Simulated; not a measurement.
**Run report: SnCl₃ (charge −1), geometry relaxation**

SnCl₃, charge −1, computed with RKS PBE0-D4/def2-SVPD.

Figures and captions count atoms from 1; the log counts them from 0 in places.

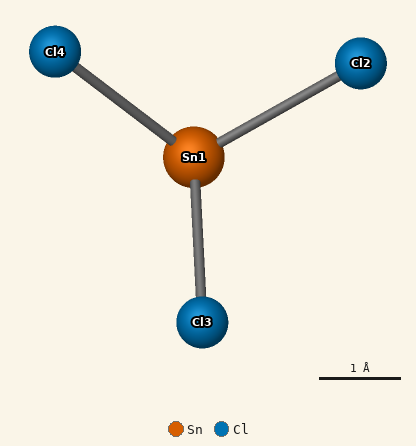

The input geometry (ball-and-stick view, seen on its broad side; atoms are numbered from 1 in the order of the input). Sticks mark near contacts. Bond lengths as drawn: Cl–Sn 2.49 Å.

**Input**
```yaml
crystal:
  periodic: [false, false, false]
  atoms:
    - { symbol: Sn, position_ang: [-0.00355, 0.00498, 0.85793] }
    - { symbol: Cl, position_ang: [2.21602, -0.03223, -0.27522] }
    - { symbol: Cl, position_ang: [-1.07945, 1.93155, -0.30305] }
    - { symbol: Cl, position_ang: [-1.13301, -1.9043, -0.27966] }
total_charge: -1
basis:
  gaussian: { orbitals: def2-SVPD }
hamiltonian:
  xc: pbe0
  dispersion: d4
output:
  forces: true
relax:
  f_tol: 0.003
  max_steps: 120
```

Hardware: 1 thread of Arm Neoverse V1, 24 GiB of memory available, shared host.

Launch command:
```bash
dft run input.yaml --threads 1 --pin off --max-ram 2560MiB --backend cpu --events-out ev --progress --plain --runs-dir out
```

**Log**
```
The last accepted step is kept in [file] (removed where the run ends without a failure and the disk answers)
Engine: dft, aarch64-unknown-linux-gnu
Functional definition: PBE0
  parameter a = 0.25
  parameter kappa = 0.804
  parameter beta = 0.06672455060314922
  exchange = (1 - a)*pbe_x(kappa = kappa, mu = beta*pi^2/3) + a*exact_x
  correlation = pbe_c(beta = beta)
1249 factors; integrals over basis functions are off by at most 1.0e-4 eV
mean field evaluation 1: about -43382.6275 eV, gradient 1.5e1 eV
mean field evaluation 2: about -43382.1978 eV, gradient 2.0e1 eV
mean field evaluation 4: about -43383.3117 eV, gradient 5.5e-1 eV
mean field evaluation 8: about -43383.3428 eV, gradient 1.4e-2 eV
mean field -43383.34278401 eV, -1594.3084410266 hartree, gradient 1.2e-5 eV, S^2 0.000000; 0 other end points of the search recorded, 0 dependent functions left out
the calculation of the forces begins
reference -43383.34281296 eV, -1594.3084420902 hartree; 37, 37 occupied and 76, 76 virtual orbitals, 1249 factors
relax step   1: F+E_penalty+E_count = -43383.49630554 eV  Δ(F+E_penalty+E_count) = +0.000e0 eV  max|allowed force component| = 6.279e-1 eV/Å  Δτ_max = 0.0000 Å  (25 SCF iters, accepted)
these checks for a lower state are left out or cut short: starts, cluster_reference, orbital_swaps, neighbouring_geometries, increment
1249 factors; integrals over basis functions are off by at most 1.0e-4 eV
mean field evaluation 16: about -43383.2517 eV, gradient 8.9e0 eV
mean field -43383.35009083 eV, -1594.3087095472 hartree, gradient 1.9e-5 eV, S^2 0.000000; 0 other end points of the search recorded, 0 dependent functions left out
the calculation of the forces begins
reference -43383.35011973 eV, -1594.3087106090 hartree; 37, 37 occupied and 76, 76 virtual orbitals, 1249 factors
relax step   2: F+E_penalty+E_count = -43383.50739792 eV  Δ(F+E_penalty+E_count) = -1.109e-2 eV  max|allowed force component| = 5.140e-1 eV/Å  Δτ_max = 0.1284 Å  (27 SCF iters, accepted)
these checks for a lower state are left out or cut short: starts, cluster_reference, orbital_swaps, neighbouring_geometries, increment
1249 factors; integrals over basis functions are off by at most 1.0e-4 eV
mean field -43383.36556742 eV, -1594.3092783014 hartree, gradient 1.2e-5 eV, S^2 0.000000; 0 other end points of the search recorded, 0 dependent functions left out
the calculation of the forces begins
reference -43383.36559632 eV, -1594.3092793633 hartree; 37, 37 occupied and 76, 76 virtual orbitals, 1249 factors
relax step   3: F+E_penalty+E_count = -43383.52166761 eV  Δ(F+E_penalty+E_count) = -1.427e-2 eV  max|allowed force component| = 3.959e-2 eV/Å  Δτ_max = 0.0467 Å  (28 SCF iters, accepted)
these checks for a lower state are left out or cut short: starts, cluster_reference, orbital_swaps, neighbouring_geometries, increment
1249 factors; integrals over basis functions are off by at most 1.0e-4 eV
mean field evaluation 32: about -43383.3658 eV, gradient 1.8e-4 eV
mean field -43383.36578818 eV, -1594.3092864142 hartree, gradient 1.1e-5 eV, S^2 0.000000; 0 other end points of the search recorded, 0 dependent functions left out
the calculation of the forces begins
reference -43383.36581708 eV, -1594.3092874761 hartree; 37, 37 occupied and 76, 76 virtual orbitals, 1249 factors
relax step   4: F+E_penalty+E_count = -43383.52176280 eV  Δ(F+E_penalty+E_count) = -9.518e-5 eV  max|allowed force component| = 8.332e-4 eV/Å  Δτ_max = 0.0042 Å  (23 SCF iters, accepted)
```

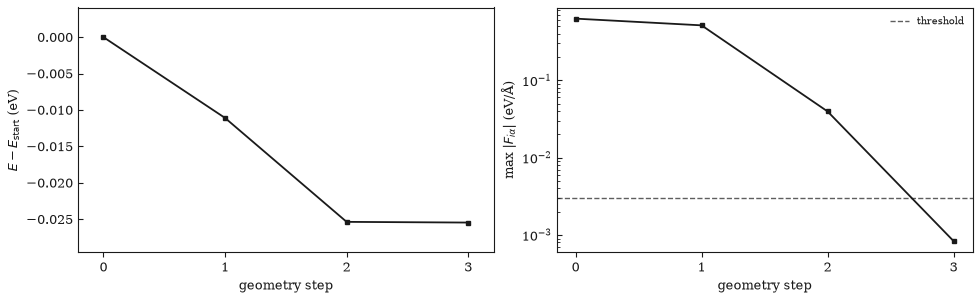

Progress of the relaxation, step by step (the first geometry is step 0 here and step 1 in the log).

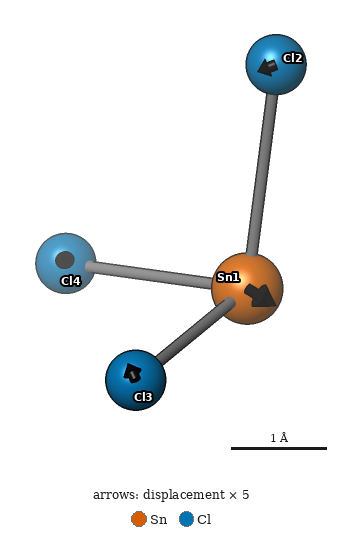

The starting structure with the displacements as black arrows, magnified 5 times (ball-and-stick view, seen at a tilt). The two geometries are laid on each other by the best rigid fit. The largest move after the best rigid fit is that of Sn1, 0.077 Å. By element the largest moves are Sn 0.077 Å, Cl 0.043 Å. Among the contacts that change: Sn1–Cl2 2.492 → 2.512 Å. Among the angles that change: Cl2–Sn1–Cl3 100.6° → 97.5°. After 3 geometry steps the energy has fallen by 0.025 eV. The largest force component goes from 0.63 to 0.00083 eV/Å. (Atoms are counted from 1 in the order of the input.)

```
1249 factors; integrals over basis functions are off by at most 1.0e-4 eV
mean field -43383.36578818 eV, -1594.3092864142 hartree, gradient 1.1e-5 eV, S^2 0.000000; 1 other end points of the search recorded, 0 dependent functions left out
the calculation of the forces begins
reference -43383.36581708 eV, -1594.3092874761 hartree; 37, 37 occupied and 76, 76 virtual orbitals, 1249 factors
Total energy: -43383.52179169 eV, -1594.3150194375 hartree
Atom 0 at    -0.004398     0.005723     0.935348 Å, force    -0.000046     0.000004    -0.000833 eV/Å
Atom 1 at     2.181591    -0.032150    -0.301389 Å, force     0.000730     0.000001     0.000262 eV/Å
Atom 2 at    -1.062359     1.901290    -0.328401 Å, force    -0.000323     0.000582     0.000285 eV/Å
Atom 3 at    -1.114824    -1.874862    -0.305558 Å, force    -0.000361    -0.000587     0.000286 eV/Å
Dipole moment:    -0.003785     0.004918     0.804309 e Å
```

**Trajectory as extended XYZ (Å, eV, eV/Å), 4 frames, from step=1 to step=4**
```
4
Properties=species:S:1:pos:R:3:forces:R:3 step=1 energy=-43383.49631
Sn   -0.0036    0.0050    0.8579   -0.0094   0.0067   0.6279
Cl    2.2160   -0.0322   -0.2752    0.1513  -0.0037  -0.2109
Cl   -1.0795    1.9316   -0.3030   -0.0687   0.1240  -0.2084
Cl   -1.1330   -1.9043   -0.2797   -0.0732  -0.1270  -0.2086
4
Properties=species:S:1:pos:R:3:forces:R:3 step=2 energy=-43383.50740
Sn   -0.0047    0.0061    0.9863    0.0033  -0.0035  -0.5140
Cl    2.1657   -0.0321   -0.3185   -0.1289   0.0029   0.1710
Cl   -1.0545    1.8874   -0.3452    0.0612  -0.1103   0.1720
Cl   -1.1065   -1.8614   -0.3226    0.0644   0.1109   0.1709
4
Properties=species:S:1:pos:R:3:forces:R:3 step=3 energy=-43383.52167
Sn   -0.0044    0.0057    0.9396    0.0000  -0.0002  -0.0396
Cl    2.1799   -0.0321   -0.3028   -0.0083   0.0002   0.0131
Cl   -1.0615    1.8998   -0.3298    0.0040  -0.0073   0.0133
Cl   -1.1140   -1.8734   -0.3070    0.0042   0.0073   0.0132
4
Properties=species:S:1:pos:R:3:forces:R:3 step=4 energy=-43383.52176
Sn   -0.0044    0.0057    0.9353    0.0000   0.0000  -0.0008
Cl    2.1816   -0.0321   -0.3014    0.0007   0.0000   0.0003
Cl   -1.0624    1.9013   -0.3284   -0.0003   0.0006   0.0003
Cl   -1.1148   -1.8749   -0.3056   -0.0004  -0.0006   0.0003
```

**Key numbers**

| quantity | value |
| --- | --- |
| outcome | converged |
| total energy | −43383.5218 eV |
| mean-field energy | −43383.3658 eV |
| largest force (length of the vector) at the end | 0.001 eV/Å |
| wall time | 32 s |
| peak memory | 0.3 GiB |
